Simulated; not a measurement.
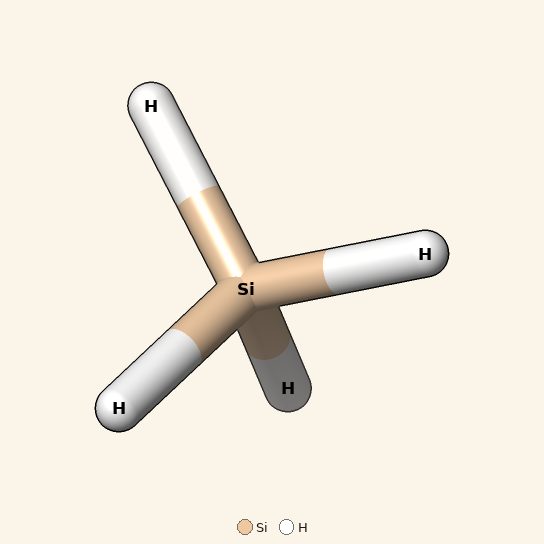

Every bond is drawn as one stick, whatever its order.

The geometry was computed by an optimisation with PBE0-D4/def2-TZVP.

What does the picture show?

Formula SiH₄. This geometry has Td symmetry. Coordination: 1 Si tetrahedral.

Time and hardware: the PBE0-D4/def2-TZVP relaxation behind this (5 atoms in its input) needed 1.1 s of wall time on 4 threads of Arm Neoverse N1. The host was shared with other jobs. The program was a development build.
